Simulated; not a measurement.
## Electronic structure of H7NOSi2Zn (SMILES [OH][Zn][N]([SiH3])[SiH3]) in real space

Input

```
crystal:
  periodic: [false, false, false]
  atoms:
    - symbol: "N"
      position_ang: [0.062838, -0.105855, 0.050345]
    - symbol: O
      position_ang: [-0.836909, 3.351435, -0.331314]
    - symbol: Si
      position_ang: [-0.868177, -1.087826, 1.143261]
    - symbol: Si
      position_ang: [1.455909, -0.698087, -0.806483]
    - symbol: Zn
      position_ang: [-0.431658, 1.638848, -0.190740]
    - symbol: H
      position_ang: [-1.458326, 3.563596, -1.034681]
    - symbol: H
      position_ang: [-2.008358, -0.263992, 1.662698]
    - symbol: H
      position_ang: [-1.436934, -2.300663, 0.471315]
    - symbol: H
      position_ang: [-0.066047, -1.563316, 2.316256]
    - symbol: H
      position_ang: [2.559464, -1.124537, 0.113113]
    - symbol: H
      position_ang: [1.977305, 0.404980, -1.678258]
    - symbol: H
      position_ang: [1.127792, -1.869683, -1.681512]
basis:
  gaussian: {orbitals: def2-SVPD}
hamiltonian: {xc: pbe0}
output: {forces: true, orbitals: {seedname: orbitals}}
```

Run with:

```sh
dft run input.yaml --threads 2 --pin off --max-ram 6090MiB --events-out events.jsonl --progress --plain --runs-dir runs
```

Geometry: PBE0-D4/def2-SVP.

All numbers below come from an electronic-structure code, isolated molecule in a Gaussian basis; Kohn-Sham density functional theory, functional PBE0.

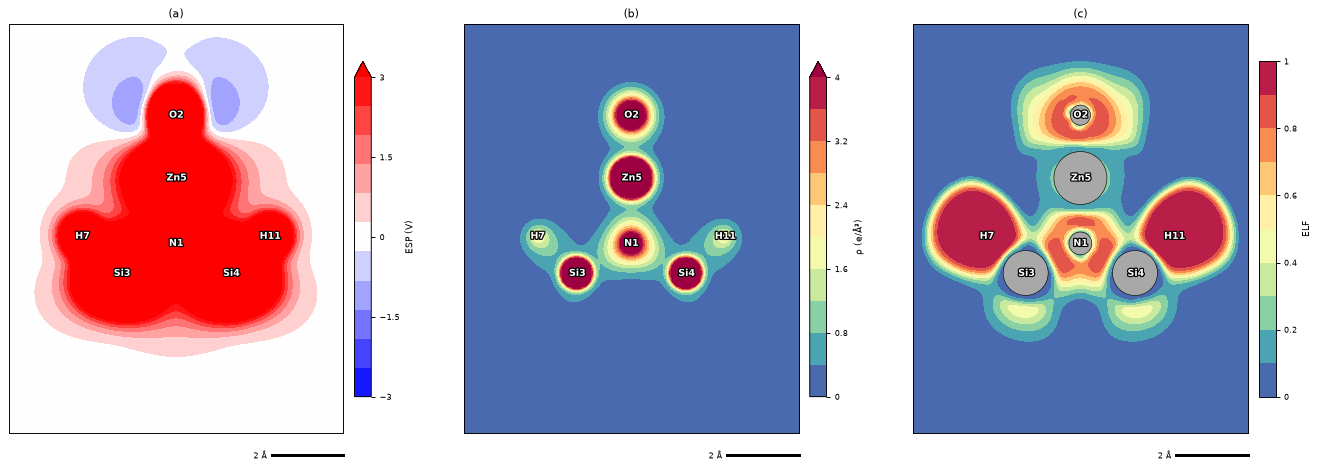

Figure 1. (a) molecular electrostatic potential; (b) total electron density; (c) ELF on the plane of atoms Si3, N1 and Si4. Grey discs cover the atomic cores in the ELF map.

Interpret the plot.

The plane passes through N, O, Si, Zn and H nuclei. Si–N (1.74 Å): the density is about 1 e/Å³ at the midpoint; the ELF peaks at about 0.90 between the atoms; a polar covalent bond. Zn–O (1.77 Å): the density is about 0.89 e/Å³ at the midpoint; the ELF peaks at about 0.85 in the valence shell of O, 0.6 Å from its nucleus, and is about 0.20 at the midpoint. Zn–N (1.83 Å): the density is about 0.83 e/Å³ at the midpoint; the ELF peaks at about 0.85 in the valence shell of N, 0.7 Å from its nucleus, and is about 0.25 at the midpoint. Si–H (1.50 Å): ρ is about 0.75 e/Å³ halfway; the ELF climbs to about 1 towards the hydrogen, as it does in any bond to H. In this plane, outside the dense part of the molecule, the potential is most negative (−1.3 V) near O2.

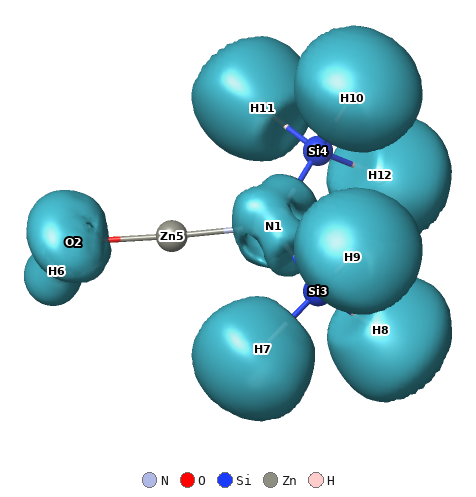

Figure 2. Isosurface of the ELF at 0.8 (cyan), seen at a tilt. Only the valence region is drawn (cores and ρ < 0.01 e/Å³ removed).

Where are the electrons localised?

The surface consists of six regions around hydrogen nuclei, one region on N in which the atom's valence shell and bonds are merged and one joined region spread over several atoms (H, O), in which their bonds and any lone pairs are merged.

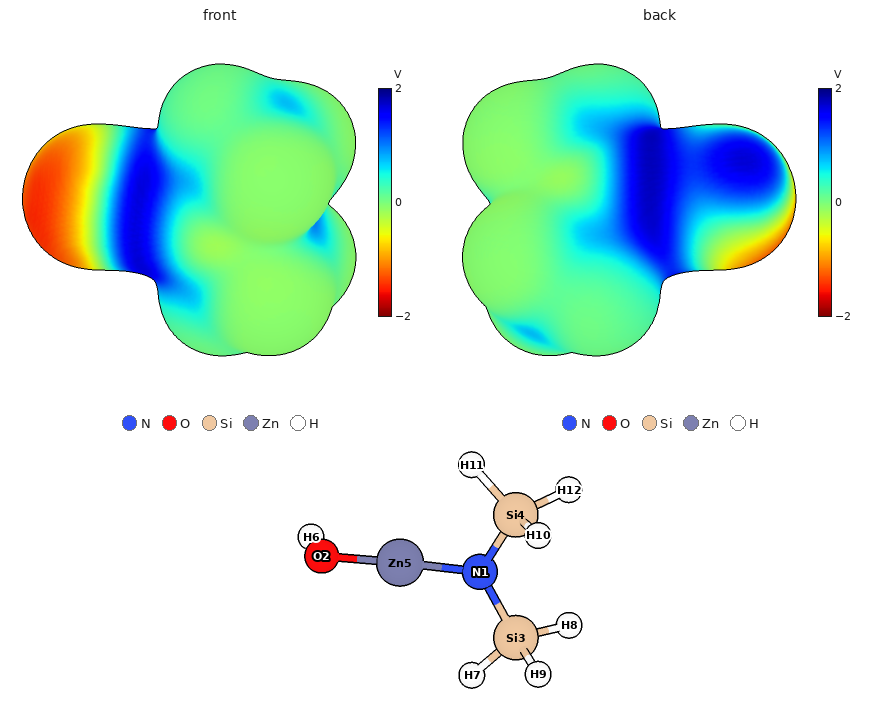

Figure 3. The electrostatic potential painted on the density surface at 0.001 e/bohr³, seen from the front and from behind; the colour scale runs from red (negative) to blue (positive). The bare structure is drawn below in the same view.

Where is the surface potential most negative and most positive?

The most negative region (about −1.5 V) lies over O2, the most positive (about +1.8 V) over Zn5. O2 is a likely acceptor of a hydrogen bond.

What dipole moment does the calculation give?

Its dipole moment is 1.29 D.

Run time: the run behind this (12 atoms in its input) needed 11 s (wall time) on 2 threads of Arm Neoverse V1. The host was shared, so the time is rough. The program was a development build.
